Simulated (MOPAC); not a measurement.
# C$_{2}$H$_{6}$B: geometry relaxation (part 1 of 4)

C$_{2}$H$_{6}$B, multiplicity 2, computed with PM6-DH+, unrestricted, dispersion DH+ (MOPAC 23.2.5).

The run did not end well. The atoms were displaced at random from an optimised geometry.

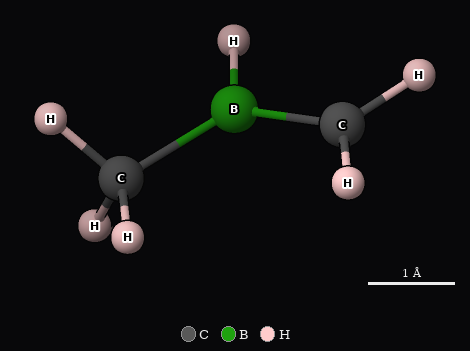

Fig. 1: The starting structure (ball-and-stick view, seen at a tilt). Bond lengths as drawn: B–C 1.52 to 1.58 Å, B–H 1.20 Å and C–H 1.07 to 1.10 Å.

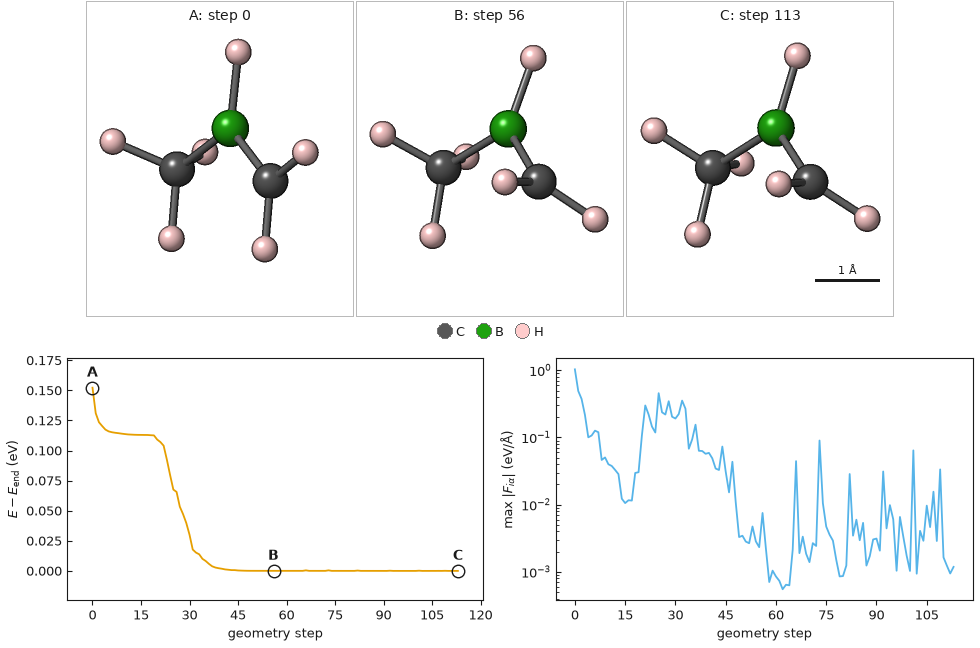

Fig. 2: Frames of the relaxation (ball-and-stick view, seen at a tilt) above the curves, on which the letters mark them (steps are counted from 0).

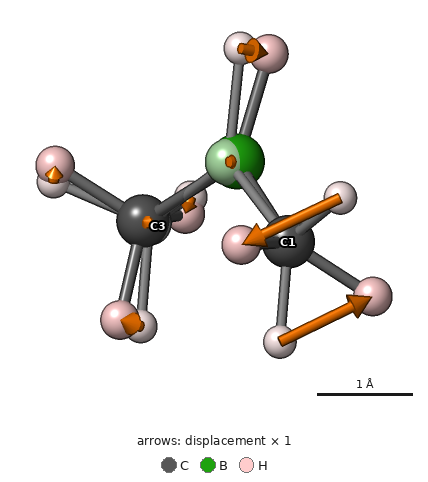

Fig. 3: Start (faint) and end (solid) with the displacements as orange arrows, at true length (ball-and-stick view, seen at a tilt). The two geometries are laid on each other by the best rigid fit. The relaxation stopped without meeting its thresholds, so the last structure isn't shown to be converged. After 113 geometry steps the energy has fallen by 0.152 eV. Largest force component: 1 eV/Å at the start, 0.0012 eV/Å at the end. H5 moves most after the best rigid fit: 1.16 Å. Largest moves by element: H 1.16 Å, B 0.12 Å, C 0.09 Å. Among the contacts that change: C1–H5 1.088 → 1.065 Å, B2–H6 1.203 → 1.185 Å, B2–C3 1.583 → 1.568 Å, C1–B2 1.518 → 1.526 Å. Among the angles that change: H8–C3–H9 104.6° → 107.8°, C1–B2–C3 122.9° → 120.2°, H4–C1–H5 114.8° → 117.3°. (Atoms are counted from 1 in the order of the input.)

The input that produced these results follows, with the program's output.

The input (run.mop)
```
gradients uhf cycles=300 mullik disp gnorm=0.02 ef pm6-dh+ aux(precision=9) threads=1


C     -0.846844     0.746258    -1.027366
B      0.176301     0.551829     0.076467
C      0.514971    -0.865830     0.693813
H     -1.397551    -0.069426    -1.455046
H     -1.054475     1.717982    -1.469678
H      0.770407     1.511876     0.491910
H     -0.048926    -1.692176     0.249206
H      1.587384    -1.071873     0.585223
H      0.343103    -0.860758     1.775915
```

Launched with:
```bash
mopac run.mop
```

Output
```
MOPAC v23.2.5
PM6-DH+ CALCULATION RESULTS

 *  PM6-DH+    - CORRECT DISPERSION AND HYDROGEN BOND TERMS USING PM6-DH+
 *  UHF        - UNRESTRICTED HARTREE-FOCK CALCULATION
 *  EF         - USE EF ROUTINE FOR MINIMUM SEARCH
 *  THREADS=1  - MULTI-THREADING NOT USED
 *  CYCLES=    - DO A MAXIMUM OF 300 STEPS
 *  GNORM      - EXIT WHEN GRADIENT NORM DROPS BELOW 0.020
 *  AUX        - OUTPUT AUXILIARY INFORMATION
 *  GRADIENTS  - ALL GRADIENTS TO BE PRINTED
 *  DISP       - PRINT DISPERSION AND HYDROGEN BOND ENERGIES
 *  MULLIK     - THE MULLIKEN ANALYSIS TO BE PERFORMED
gradients uhf cycles=300 mullik disp gnorm=0.02 ef pm6-dh+ aux(precision=9) threads=1

   ATOM   CHEMICAL          X               Y               Z
  NUMBER   SYMBOL      (ANGSTROMS)     (ANGSTROMS)     (ANGSTROMS)

     1       C         -0.84684400  *   0.74625800  *  -1.02736600  *
     2       B          0.17630100  *   0.55182900  *   0.07646700  *
     3       C          0.51497100  *  -0.86583000  *   0.69381300  *
     4       H         -1.39755100  *  -0.06942600  *  -1.45504600  *
     5       H         -1.05447500  *   1.71798200  *  -1.46967800  *
     6       H          0.77040700  *   1.51187600  *   0.49191000  *
     7       H         -0.04892600  *  -1.69217600  *   0.24920600  *
     8       H          1.58738400  *  -1.07187300  *   0.58522300  *
     9       H          0.34310300  *  -0.86075800  *   1.77591500  *

          CARTESIAN COORDINATES

    NO.       ATOM           X           Y           Z

     1         C         -0.8468      0.7463     -1.0274
     2         B          0.1763      0.5518      0.0765
     3         C          0.5150     -0.8658      0.6938
     4         H         -1.3976     -0.0694     -1.4550
     5         H         -1.0545      1.7180     -1.4697
     6         H          0.7704      1.5119      0.4919
     7         H         -0.0489     -1.6922      0.2492
     8         H          1.5874     -1.0719      0.5852
     9         H          0.3431     -0.8608      1.7759

 "Third-Generation Hydrogen-Bonding Corrections for Semiempirical QM Methods and Force Fields"

           Empirical Formula: C2 H6 B  =     9 atoms

      MOLECULAR POINT GROUP   :   Cs

          UHF CALCULATION, NO. OF ALPHA ELECTRONS =    9
                           NO. OF BETA  ELECTRONS =    8

          Geometry optimization using EF

          DIAGONAL MATRIX USED AS START HESSIAN

 CYCLE:     1 TIME:   0.008 TIME LEFT:  2.00D  GRAD.:    46.597 HEAT:  31.12226
 CYCLE:     2 TIME:   0.008 TIME LEFT:  2.00D  GRAD.:    21.850 HEAT:  30.63192
 CYCLE:     3 TIME:   0.000 TIME LEFT:  2.00D  GRAD.:    14.446 HEAT:  30.45951
 CYCLE:     4 TIME:   0.000 TIME LEFT:  2.00D  GRAD.:    11.743 HEAT:  30.38634
 CYCLE:     5 TIME:   0.008 TIME LEFT:  2.00D  GRAD.:     6.381 HEAT:  30.31837
 CYCLE:     6 TIME:   0.000 TIME LEFT:  2.00D  GRAD.:     6.280 HEAT:  30.28449
 CYCLE:     7 TIME:   0.000 TIME LEFT:  2.00D  GRAD.:     4.895 HEAT:  30.26813
 CYCLE:     8 TIME:   0.008 TIME LEFT:  2.00D  GRAD.:     3.711 HEAT:  30.25787
 CYCLE:     9 TIME:   0.000 TIME LEFT:  2.00D  GRAD.:     2.162 HEAT:  30.25022
 CYCLE:    10 TIME:   0.000 TIME LEFT:  2.00D  GRAD.:     2.231 HEAT:  30.24108
 CYCLE:    11 TIME:   0.000 TIME LEFT:  2.00D  GRAD.:     1.913 HEAT:  30.23313
 CYCLE:    12 TIME:   0.008 TIME LEFT:  2.00D  GRAD.:     1.744 HEAT:  30.22609
 CYCLE:    13 TIME:   0.000 TIME LEFT:  2.00D  GRAD.:     1.574 HEAT:  30.22282
 CYCLE:    14 TIME:   0.000 TIME LEFT:  2.00D  GRAD.:     1.086 HEAT:  30.21966
 CYCLE:    15 TIME:   0.008 TIME LEFT:  2.00D  GRAD.:     0.748 HEAT:  30.21778
 CYCLE:    16 TIME:   0.000 TIME LEFT:  2.00D  GRAD.:     0.539 HEAT:  30.21719
 CYCLE:    17 TIME:   0.000 TIME LEFT:  2.00D  GRAD.:     0.646 HEAT:  30.21616
 CYCLE:    18 TIME:   0.008 TIME LEFT:  2.00D  GRAD.:     0.612 HEAT:  30.21560
 CYCLE:    19 TIME:   0.000 TIME LEFT:  2.00D  GRAD.:     1.506 HEAT:  30.21098
 CYCLE:    20 TIME:   0.000 TIME LEFT:  2.00D  GRAD.:     1.473 HEAT:  30.20783
 CYCLE:    21 TIME:   0.008 TIME LEFT:  2.00D  GRAD.:     5.848 HEAT:  30.12818
 CYCLE:    22 TIME:   0.000 TIME LEFT:  2.00D  GRAD.:    12.472 HEAT:  30.08005
 CYCLE:    23 TIME:   0.008 TIME LEFT:  2.00D  GRAD.:    12.026 HEAT:  30.00998
 CYCLE:    24 TIME:   0.000 TIME LEFT:  2.00D  GRAD.:     8.281 HEAT:  29.74316
 CYCLE:    25 TIME:   0.000 TIME LEFT:  2.00D  GRAD.:     5.364 HEAT:  29.44739
 CYCLE:    26 TIME:   0.008 TIME LEFT:  2.00D  GRAD.:    19.715 HEAT:  29.16928
 CYCLE:    27 TIME:   0.000 TIME LEFT:  2.00D  GRAD.:    13.382 HEAT:  29.12412
 CYCLE:    28 TIME:   0.000 TIME LEFT:  2.00D  GRAD.:     9.294 HEAT:  28.84168
 CYCLE:    29 TIME:   0.008 TIME LEFT:  2.00D  GRAD.:    16.281 HEAT:  28.69891
 CYCLE:    30 TIME:   0.000 TIME LEFT:  2.00D  GRAD.:     7.997 HEAT:  28.52928
 CYCLE:    31 TIME:   0.000 TIME LEFT:  2.00D  GRAD.:     7.992 HEAT:  28.30489
 CYCLE:    32 TIME:   0.008 TIME LEFT:  2.00D  GRAD.:     8.736 HEAT:  28.01980
 CYCLE:    33 TIME:   0.000 TIME LEFT:  2.00D  GRAD.:    12.735 HEAT:  27.96155
 CYCLE:    34 TIME:   0.008 TIME LEFT:  2.00D  GRAD.:    10.097 HEAT:  27.92831
 CYCLE:    35 TIME:   0.000 TIME LEFT:  2.00D  GRAD.:     4.084 HEAT:  27.84173
 CYCLE:    36 TIME:   0.000 TIME LEFT:  2.00D  GRAD.:     5.112 HEAT:  27.80035
 CYCLE:    37 TIME:   0.008 TIME LEFT:  2.00D  GRAD.:     5.934 HEAT:  27.74553
 CYCLE:    38 TIME:   0.000 TIME LEFT:  2.00D  GRAD.:     2.898 HEAT:  27.69892
 CYCLE:    39 TIME:   0.000 TIME LEFT:  2.00D  GRAD.:     3.006 HEAT:  27.67494
 CYCLE:    40 TIME:   0.008 TIME LEFT:  2.00D  GRAD.:     2.202 HEAT:  27.66195
 CYCLE:    41 TIME:   0.000 TIME LEFT:  2.00D  GRAD.:     2.534 HEAT:  27.65189
 CYCLE:    42 TIME:   0.000 TIME LEFT:  2.00D  GRAD.:     2.027 HEAT:  27.63916
 CYCLE:    43 TIME:   0.008 TIME LEFT:  2.00D  GRAD.:     1.603 HEAT:  27.63266
 CYCLE:    44 TIME:   0.000 TIME LEFT:  2.00D  GRAD.:     1.747 HEAT:  27.62575
 CYCLE:    45 TIME:   0.000 TIME LEFT:  2.00D  GRAD.:     2.868 HEAT:  27.62527
 CYCLE:    46 TIME:   0.008 TIME LEFT:  2.00D  GRAD.:     1.448 HEAT:  27.61880
 CYCLE:    47 TIME:   0.000 TIME LEFT:  2.00D  GRAD.:     0.834 HEAT:  27.61617
 CYCLE:    48 TIME:   0.000 TIME LEFT:  2.00D  GRAD.:     1.506 HEAT:  27.61401
 CYCLE:    49 TIME:   0.008 TIME LEFT:  2.00D  GRAD.:     0.427 HEAT:  27.61280
 CYCLE:    50 TIME:   0.000 TIME LEFT:  2.00D  GRAD.:     0.152 HEAT:  27.61230
 CYCLE:    51 TIME:   0.000 TIME LEFT:  2.00D  GRAD.:     0.140 HEAT:  27.61212
 CYCLE:    52 TIME:   0.000 TIME LEFT:  2.00D  GRAD.:     0.149 HEAT:  27.61199
 CYCLE:    53 TIME:   0.008 TIME LEFT:  2.00D  GRAD.:     0.148 HEAT:  27.61194
 CYCLE:    54 TIME:   0.000 TIME LEFT:  2.00D  GRAD.:     0.249 HEAT:  27.61190
 CYCLE:    55 TIME:   0.000 TIME LEFT:  2.00D  GRAD.:     0.161 HEAT:  27.61175
 CYCLE:    56 TIME:   0.008 TIME LEFT:  2.00D  GRAD.:     0.104 HEAT:  27.61169
 CYCLE:    57 TIME:   0.000 TIME LEFT:  2.00D  GRAD.:     0.341 HEAT:  27.61165
 CYCLE:    58 TIME:   0.000 TIME LEFT:  2.00D  GRAD.:     0.079 HEAT:  27.61159
 CYCLE:    59 TIME:   0.008 TIME LEFT:  2.00D  GRAD.:     0.036 HEAT:  27.61156
 CYCLE:    60 TIME:   0.000 TIME LEFT:  2.00D  GRAD.:     0.046 HEAT:  27.61156
 CYCLE:    61 TIME:   0.000 TIME LEFT:  2.00D  GRAD.:     0.044 HEAT:  27.61156
 CYCLE:    62 TIME:   0.008 TIME LEFT:  2.00D  GRAD.:     0.031 HEAT:  27.61156
 CYCLE:    63 TIME:   0.000 TIME LEFT:  2.00D  GRAD.:     0.026 HEAT:  27.61156
 CYCLE:    64 TIME:   0.000 TIME LEFT:  2.00D  GRAD.:     0.034 HEAT:  27.61155
 CYCLE:    65 TIME:   0.000 TIME LEFT:  2.00D  GRAD.:     0.031 HEAT:  27.61155
 NUMERICAL PROBLEMS IN BRACKETING LAMBDA  -1994.6741866717268       -1994674.1866717269       -1994.6741866737216        1679716.2741851453        1699.7362886833637
  GOING FOR FIXED STEP SIZE....
 CYCLE:    66 TIME:   0.008 TIME LEFT:  2.00D  GRAD.:     0.096 HEAT:  27.61156
 CYCLE:    67 TIME:   0.000 TIME LEFT:  2.00D  GRAD.:     1.859 HEAT:  27.62106
 CYCLE:    68 TIME:   0.008 TIME LEFT:  2.00D  GRAD.:     0.081 HEAT:  27.61150
 CYCLE:    69 TIME:   0.000 TIME LEFT:  2.00D  GRAD.:     0.147 HEAT:  27.61155
 CYCLE:    70 TIME:   0.000 TIME LEFT:  2.00D  GRAD.:     0.085 HEAT:  27.61150
 CYCLE:    71 TIME:   0.008 TIME LEFT:  2.00D  GRAD.:     0.061 HEAT:  27.61145
 CYCLE:    72 TIME:   0.000 TIME LEFT:  2.00D  GRAD.:     0.136 HEAT:  27.61143
 CYCLE:    73 TIME:   0.008 TIME LEFT:  2.00D  GRAD.:     0.129 HEAT:  27.61139
 CYCLE:    74 TIME:   0.008 TIME LEFT:  2.00D  GRAD.:     3.499 HEAT:  27.62119
 CYCLE:    75 TIME:   0.000 TIME LEFT:  2.00D  GRAD.:     0.481 HEAT:  27.61112
 CYCLE:    76 TIME:   0.008 TIME LEFT:  2.00D  GRAD.:     0.254 HEAT:  27.61128
 CYCLE:    77 TIME:   0.000 TIME LEFT:  2.00D  GRAD.:     0.163 HEAT:  27.61118
 CYCLE:    78 TIME:   0.008 TIME LEFT:  2.00D  GRAD.:     0.122 HEAT:  27.61114
 CYCLE:    79 TIME:   0.000 TIME LEFT:  2.00D  GRAD.:     0.067 HEAT:  27.61111
 CYCLE:    80 TIME:   0.000 TIME LEFT:  2.00D  GRAD.:     0.044 HEAT:  27.61110
 CYCLE:    81 TIME:   0.008 TIME LEFT:  2.00D  GRAD.:     0.046 HEAT:  27.61110
 CYCLE:    82 TIME:   0.000 TIME LEFT:  2.00D  GRAD.:     0.055 HEAT:  27.61108
 CYCLE:    83 TIME:   0.008 TIME LEFT:  2.00D  GRAD.:     1.462 HEAT:  27.61717
 CYCLE:    84 TIME:   0.000 TIME LEFT:  2.00D  GRAD.:     0.169 HEAT:  27.61094
 CYCLE:    85 TIME:   0.008 TIME LEFT:  2.00D  GRAD.:     0.302 HEAT:  27.61112
 CYCLE:    86 TIME:   0.000 TIME LEFT:  2.00D  GRAD.:     0.176 HEAT:  27.61101
 CYCLE:    87 TIME:   0.000 TIME LEFT:  2.00D  GRAD.:     0.253 HEAT:  27.61100
 CYCLE:    88 TIME:   0.008 TIME LEFT:  2.00D  GRAD.:     0.050 HEAT:  27.61090
 CYCLE:    89 TIME:   0.000 TIME LEFT:  2.00D  GRAD.:     0.095 HEAT:  27.61086
 CYCLE:    90 TIME:   0.000 TIME LEFT:  2.00D  GRAD.:     0.167 HEAT:  27.61078
 CYCLE:    91 TIME:   0.008 TIME LEFT:  2.00D  GRAD.:     0.150 HEAT:  27.61060
 CYCLE:    92 TIME:   0.000 TIME LEFT:  2.00D  GRAD.:     0.089 HEAT:  27.61055
 CYCLE:    93 TIME:   0.008 TIME LEFT:  2.00D  GRAD.:     1.423 HEAT:  27.61446
 CYCLE:    94 TIME:   0.000 TIME LEFT:  2.00D  GRAD.:     0.215 HEAT:  27.61055
 CYCLE:    95 TIME:   0.000 TIME LEFT:  2.00D  GRAD.:     0.439 HEAT:  27.61077
 CYCLE:    96 TIME:   0.008 TIME LEFT:  2.00D  GRAD.:     0.247 HEAT:  27.61054
 CYCLE:    97 TIME:   0.000 TIME LEFT:  2.00D  GRAD.:     0.063 HEAT:  27.61043
 CYCLE:    98 TIME:   0.000 TIME LEFT:  2.00D  GRAD.:     0.270 HEAT:  27.61051
 CYCLE:    99 TIME:   0.008 TIME LEFT:  2.00D  GRAD.:     0.149 HEAT:  27.61046
 CYCLE:   100 TIME:   0.000 TIME LEFT:  2.00D  GRAD.:     0.092 HEAT:  27.61047
 CYCLE:   101 TIME:   0.000 TIME LEFT:  2.00D  GRAD.:     0.046 HEAT:  27.61048
 CYCLE:   102 TIME:   0.008 TIME LEFT:  2.00D  GRAD.:     2.379 HEAT:  27.61466
 CYCLE:   103 TIME:   0.000 TIME LEFT:  2.00D  GRAD.:     0.072 HEAT:  27.61033
 CYCLE:   104 TIME:   0.008 TIME LEFT:  2.00D  GRAD.:     0.210 HEAT:  27.61057
 CYCLE:   105 TIME:   0.000 TIME LEFT:  2.00D  GRAD.:     0.164 HEAT:  27.61056
 CYCLE:   106 TIME:   0.000 TIME LEFT:  2.00D  GRAD.:     0.500 HEAT:  27.61086
 CYCLE:   107 TIME:   0.000 TIME LEFT:  2.00D  GRAD.:     0.250 HEAT:  27.61068
 CYCLE:   108 TIME:   0.008 TIME LEFT:  2.00D  GRAD.:     0.858 HEAT:  27.61116
 CYCLE:   109 TIME:   0.000 TIME LEFT:  2.00D  GRAD.:     0.136 HEAT:  27.61058
 CYCLE:   110 TIME:   0.000 TIME LEFT:  2.00D  GRAD.:     1.489 HEAT:  27.61248
 CYCLE:   111 TIME:   0.008 TIME LEFT:  2.00D  GRAD.:     0.096 HEAT:  27.61060
 CYCLE:   112 TIME:   0.000 TIME LEFT:  2.00D  GRAD.:     0.057 HEAT:  27.61058
 CYCLE:   113 TIME:   0.000 TIME LEFT:  2.00D  GRAD.:     0.048 HEAT:  27.61058
 CYCLE:   114 TIME:   0.008 TIME LEFT:  2.00D  GRAD.:     0.057 HEAT:  27.61058

 HEAT OF FORMATION IS ESSENTIALLY STATIONARY

 -------------------------------------------------------------------------------
 gradients uhf cycles=300 mullik disp gnorm=0.02 ef pm6-dh+ aux(precision=9) threads=1

     GEOMETRY OPTIMISED USING EIGENVECTOR FOLLOWING (EF).
     SCF FIELD WAS ACHIEVED

                              PM6-DH+ CALCULATION

          FINAL HEAT OF FORMATION =         27.61058 KCAL/MOL =     115.52266 KJ/MOL

          TOTAL ENERGY            =      -8773.97451 KCAL/MOL = ELECTRONIC ENERGY + CORE-CORE REPULSION
          ENERGY OF ATOMS         =       8801.82424 KCAL/MOL
                              SUM =         27.84973 KCAL/MOL
          DISPERSION ENERGY       =         -0.23915 KCAL/MOL
                              SUM =         27.61058 KCAL/MOL = FINAL HEAT OF FORMATION

          TOTAL ENERGY            =       -380.47555 EV
          ELECTRONIC ENERGY       =      -1164.00002 EV
          CORE-CORE REPULSION     =        783.52447 EV
          COSMO AREA              =         94.49 SQUARE ANGSTROMS
          COSMO VOLUME            =         76.96 CUBIC ANGSTROMS

          GRADIENT NORM           =          0.05671          =       0.01890 PER ATOM
          IONIZATION POTENTIAL    =          9.123280 EV
          ALPHA SOMO LUMO (EV)    =         -9.123  0.534
          BETA  SOMO LUMO (EV)    =        -10.960  0.467
          NO. OF ALPHA ELECTRONS  =          9
          NO. OF BETA  ELECTRONS  =          8
          MOLECULAR WEIGHT        =         40.8794         POINT GROUP:  Cs

          MOLECULAR DIMENSIONS (Angstroms)

            Atom       Atom       Distance
            H     9    H     5     4.18473
            H     8    H     4     3.23609
            H     7    H     6     3.19675

          SCF CALCULATIONS        =        124

          WALL-CLOCK TIME         =      0.328 SECONDS
          COMPUTATION TIME        =      0.224 SECONDS

       FINAL  POINT  AND  DERIVATIVES

   PARAMETER     ATOM    TYPE            VALUE        GRADIENT
      1          1  C    CARTESIAN X    -0.847308     -0.007257  KCAL/ANGSTROM
      2          1  C    CARTESIAN Y     0.720746     -0.014539  KCAL/ANGSTROM
      3          1  C    CARTESIAN Z    -1.016316      0.000767  KCAL/ANGSTROM
      4          2  B    CARTESIAN X     0.095094     -0.008770  KCAL/ANGSTROM
      5          2  B    CARTESIAN Y     0.568258     -0.011828  KCAL/ANGSTROM
      6          2  B    CARTESIAN Z     0.174246     -0.007780  KCAL/ANGSTROM
      7          3  C    CARTESIAN X     0.585236      0.013905  KCAL/ANGSTROM
      8          3  C    CARTESIAN Y    -0.854077     -0.002549  KCAL/ANGSTROM
      9          3  C    CARTESIAN Z     0.614848      0.021608  KCAL/ANGSTROM
     10          4  H    CARTESIAN X    -1.905132      0.011036  KCAL/ANGSTROM
     11          4  H    CARTESIAN Y     0.682501     -0.007781  KCAL/ANGSTROM
     12          4  H    CARTESIAN Z    -0.895290     -0.005639  KCAL/ANGSTROM
     13          5  H    CARTESIAN X    -0.474325      0.001316  KCAL/ANGSTROM
     14          5  H    CARTESIAN Y     0.875183      0.017306  KCAL/ANGSTROM
     15          5  H    CARTESIAN Z    -2.002336      0.006049  KCAL/ANGSTROM
     16          6  H    CARTESIAN X     0.452180      0.005337  KCAL/ANGSTROM
     17          6  H    CARTESIAN Y     1.532945      0.008147  KCAL/ANGSTROM
     18          6  H    CARTESIAN Z     0.762988     -0.006326  KCAL/ANGSTROM
     19          7  H    CARTESIAN X     0.198338      0.002283  KCAL/ANGSTROM
     20          7  H    CARTESIAN Y    -1.659255      0.002906  KCAL/ANGSTROM
     21          7  H    CARTESIAN Z    -0.007864      0.010054  KCAL/ANGSTROM
     22          8  H    CARTESIAN X     1.677470     -0.027336  KCAL/ANGSTROM
     23          8  H    CARTESIAN Y    -0.875887      0.003848  KCAL/ANGSTROM
     24          8  H    CARTESIAN Z     0.585128     -0.000463  KCAL/ANGSTROM
     25          9  H    CARTESIAN X     0.276399      0.009486  KCAL/ANGSTROM
     26          9  H    CARTESIAN Y    -1.026171      0.004493  KCAL/ANGSTROM
     27          9  H    CARTESIAN Z     1.649131     -0.018268  KCAL/ANGSTROM

   ATOM   CHEMICAL          X               Y               Z
  NUMBER   SYMBOL      (ANGSTROMS)     (ANGSTROMS)     (ANGSTROMS)

     1       C         -0.84730787  *   0.72074633  *  -1.01631639  *
     2       B          0.09509423  *   0.56825785  *   0.17424632  *
     3       C          0.58523614  *  -0.85407665  *   0.61484762  *
     4       H         -1.90513219  *   0.68250108  *  -0.89528966  *
     5       H         -0.47432468  *   0.87518260  *  -2.00233552  *
     6       H          0.45217999  *   1.53294492  *   0.76298817  *
     7       H          0.19833829  *  -1.65925478  *  -0.00786407  *
     8       H          1.67746989  *  -0.87588652  *   0.58512829  *
     9       H          0.27639893  *  -1.02617106  *   1.64913150  *

                             CARTESIAN COORDINATES

   1    C       -0.847307873     0.720746330    -1.016316387
   2    B        0.095094228     0.568257847     0.174246316
   3    C        0.585236136    -0.854076651     0.614847616
   4    H       -1.905132186     0.682501076    -0.895289661
   5    H       -0.474324679     0.875182597    -2.002335519
   6    H        0.452179986     1.532944921     0.762988173
   7    H        0.198338286    -1.659254784    -0.007864068
   8    H        1.677469890    -0.875886517     0.585128291
   9    H        0.276398934    -1.026171055     1.649131499

           Empirical Formula: C2 H6 B  =     9 atoms

      MOLECULAR POINT GROUP   :   Cs

          ALPHA EIGENVALUES
 -24.75504 -22.93847 -15.91444 -14.42285 -14.06550 -13.44811 -11.89242 -11.29090
  -9.12328   0.53422   2.83523   4.73044   5.77010   5.97106   6.27032   6.39817
   6.73290   7.16810

           BETA EIGENVALUES
 -24.71094 -22.56701 -15.77913 -14.18454 -13.96520 -13.33719 -11.47445 -10.95992
   0.46685   1.05568   3.01698   4.97036   5.86058   5.98098   6.31072   6.63830
   6.98949   7.18718

              NET ATOMIC CHARGES AND DIPOLE CONTRIBUTIONS
```
